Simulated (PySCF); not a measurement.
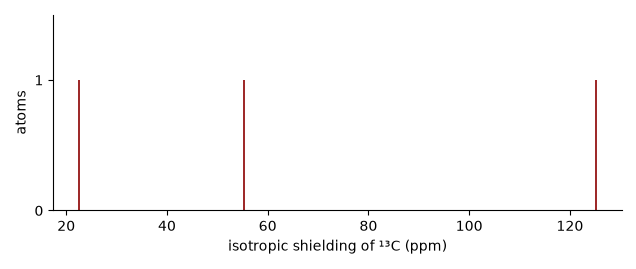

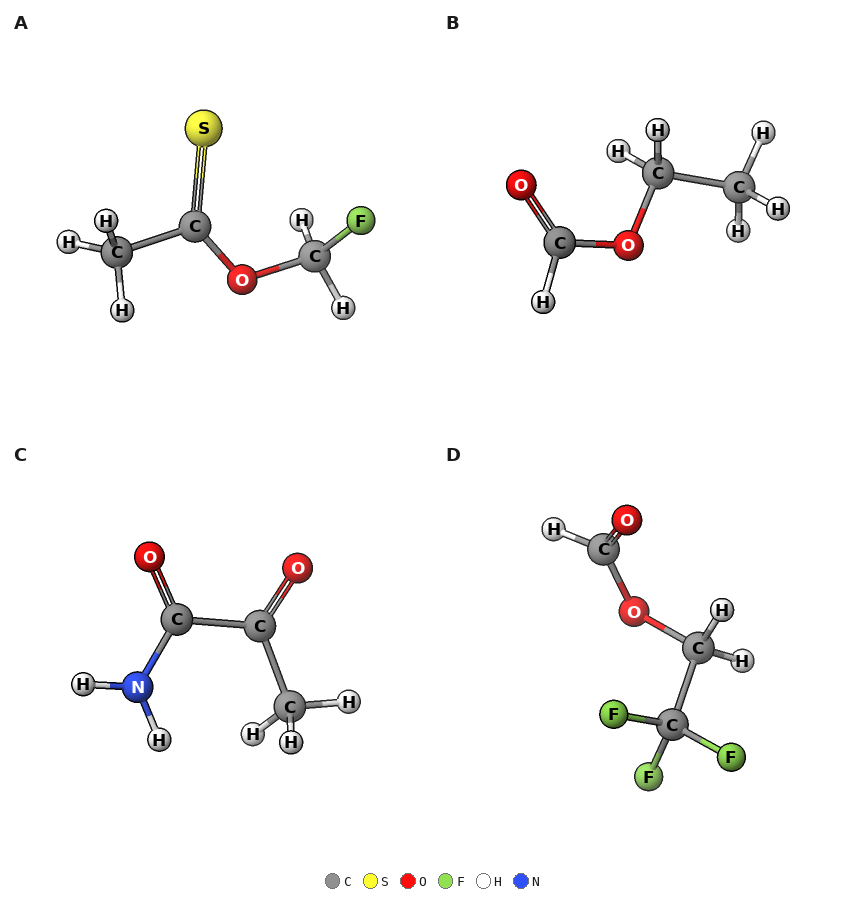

The sticks are computed shieldings of one of the molecules, for one fixed geometry (GFN2-xTB) with near-equal lines merged to their mean. Low shielding means a high chemical shift. Method: GIAO PBE0/pcSseg-1 NMR shielding, non-relativistic, gas phase (PySCF 2.14.0).

### Which molecule gives this pattern?

D, `O=COCC(F)(F)F`. Its 3 C atoms give lines at 22.5, 55.3, 125.1 ppm.

Cost: 4 timed runs behind this (PBE0/pcSseg-1 NMR shielding; inputs of 11 atoms) took 6.1 to 13 s of wall time each, on one thread of Arm Neoverse V2 (where recorded). Some hosts were shared with other jobs, which can slow a run.
